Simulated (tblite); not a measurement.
Run report: C₄H₉O, frequency calculation

The run: frequency calculation of C₄H₉O, multiplicity 2, SMILES [CH2]OCCC. Method and program: GFN2-xTB, U-SCC (tblite 0.8.0).

The geometry was optimised with GFN2-xTB.

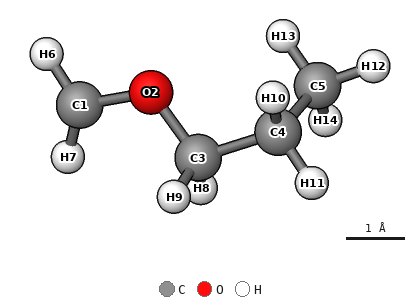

Figure 1. The structure (ball-and-stick view, seen at a tilt; atoms are numbered from 1 in the order of the input). Bond lengths as drawn: C–C 1.52 to 1.53 Å, C–H 1.07 to 1.10 Å and C–O 1.36 to 1.41 Å.

## Input (job.py)
```python
# GFN2-xTB harmonic vibrations
import json
import numpy as np
from tblite.interface import Calculator
from tblite.interface import symbols_to_numbers
from ase.data import atomic_masses

symbols = list(map(str, np.loadtxt("geom.xyz", skiprows=2, usecols=0, dtype=str, ndmin=1)))
numbers = np.array(symbols_to_numbers(symbols))
positions = np.loadtxt("geom.xyz", skiprows=2, usecols=(1, 2, 3), ndmin=2) / 0.529177210903

calculator = Calculator("GFN2-xTB", numbers, positions, charge=0, uhf=1)
calculator.set("verbosity", 0)
calculator.set("accuracy", 0.01)
calculator.add("spin-polarization", 1.0)
result = calculator.singlepoint()
h = 0.005  # bohr
n = positions.size
H, D = np.zeros((n, n)), np.zeros((n, 3))
for a in range(n):
    g, d = [], []
    for sign in (1, -1):
        x = positions.ravel().copy()
        x[a] += sign * h
        calculator.update(x.reshape(-1, 3))
        y = calculator.singlepoint()
        g.append(y.get('gradient').ravel())
        d.append(y.get('dipole'))
    H[a], D[a] = (g[0] - g[1]) / (2 * h), (d[0] - d[1]) / (2 * h)
mass = np.repeat(atomic_masses[numbers], 3)
H = (H + H.T) / 2 / np.sqrt(np.outer(mass, mass))
# project out translations and rotations
com = positions - atomic_masses[numbers] @ positions / atomic_masses[numbers].sum()
T = [np.tile(v, len(numbers)) for v in np.eye(3)] + [np.cross(com, v).ravel() for v in np.eye(3)]
U, sv, _ = np.linalg.svd((np.array(T) * np.sqrt(mass)).T)
Q = U[:, (sv > 1e-3 * sv.max()).sum():]
w, V = np.linalg.eigh(Q.T @ H @ Q)
freq = np.sign(w) * np.sqrt(np.abs(w)) * 5140.487
inten = (((Q @ V).T / np.sqrt(mass)) @ D) ** 2
inten = inten.sum(axis=1) * 974.88
print(f"E = {result.get('energy'):.8f} Eh, max gradient {np.abs(result.get('gradient')).max():.2e} Eh/bohr")
print("mode   frequency/cm^-1   IR/(km/mol)")
for i, (v, s) in enumerate(zip(freq, inten), 1):
    print(f"{i:4d} {v:14.2f} {s:14.3f}")
zpe = freq[freq > 0].sum() / 2 / 219474.63
print(f"imaginary modes: {(freq < -10).sum()}, zero-point energy {zpe:.6f} Eh = {zpe * 27.211386:.4f} eV")
out = {k: np.asarray(result.get(k)).tolist() for k in ("energy", "gradient", "charges", "dipole", "orbital-energies", "orbital-occupations")}
out.update(symbols=symbols, positions=(positions * 0.529177210903).tolist(), frequencies=freq.tolist(), intensities=inten.tolist(), zpe=zpe)
json.dump(out, open("results.json", "w"))
```

## File geom.xyz
```
14
start geometry
C     -0.968945     1.831735     1.376046
O     -0.167945     0.787733     1.024435
C     -0.764548    -0.197841     0.211570
C      0.302962    -1.201498    -0.212405
C      1.334966    -0.567426    -1.136669
H     -0.470089     2.595087     1.937451
H     -1.866771     2.029343     0.818367
H     -1.219751     0.271558    -0.673309
H     -1.561795    -0.707054     0.774213
H      0.796453    -1.576827     0.685161
H     -0.187217    -2.038880    -0.712097
H      2.108198    -1.286744    -1.394112
H      1.799636     0.282333    -0.643699
H      0.864827    -0.221521    -2.054954
```

Launch command:
```bash
python job.py
```

## What the program printed
```
E = -17.13972090 Eh, max gradient 2.86e-05 Eh/bohr
mode   frequency/cm^-1   IR/(km/mol)
   1          54.75          2.447
   2         113.07          2.466
   3         195.16          0.487
   4         247.26          2.779
   5         284.40          0.518
   6         348.29          2.014
   7         412.00         41.873
   8         495.60          1.119
   9         794.14          2.418
  10         907.94          3.078
  11         921.99         11.276
  12         969.37         14.280
  13        1060.10          3.069
  14        1113.68          4.680
  15        1128.76         10.444
  16        1163.19         20.730
  17        1227.63          5.364
  18        1256.54         33.707
  19        1262.81         36.039
  20        1335.09          8.283
  21        1351.79         12.349
  22        1368.88         19.673
  23        1410.07          2.719
  24        1470.57          1.571
  25        1476.12          1.329
  26        1499.03          2.740
  27        1502.76          3.286
  28        2848.40         64.337
  29        2881.08         50.791
  30        2984.31         40.856
  31        2998.19         20.102
  32        3031.51         51.532
  33        3042.51         39.856
  34        3051.73         23.046
  35        3092.93         37.756
  36        3175.56         24.298
imaginary modes: 0, zero-point energy 0.119552 Eh = 3.2532 eV
```

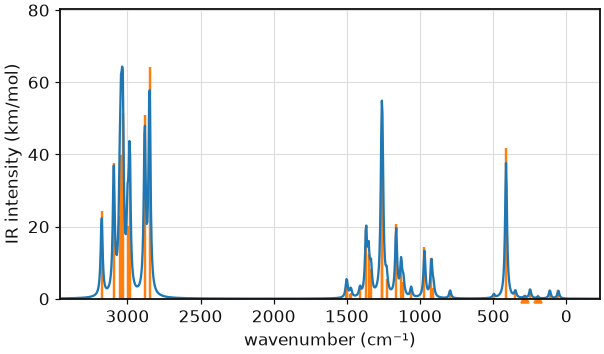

Figure 2. Harmonic infrared spectrum, unscaled: sticks (degenerate modes added up, dark ones marked on the axis) with a Lorentzian envelope of 16 cm⁻¹ full width, scaled to the tallest stick. 36 modes from 55 to 3176 cm⁻¹, none imaginary. The strongest line is at 2848 cm⁻¹ (64 km/mol).

## Key numbers

```csv
quantity,value
outcome,converged
total energy,−17.139721 hartree
basis functions,29
largest force,0.002 eV/Å
zero-point energy,0.119552 hartree
dipole moment,1.43 D
"wavenumbers, lowest and highest",55 and 3176 cm⁻¹
hardware,"1 thread of Intel Xeon @ 2.50GHz (Skylake/Cascade Lake), 189 GiB of memory available, shared host"
wall time,1.8 s
peak memory,0.068 GiB
```
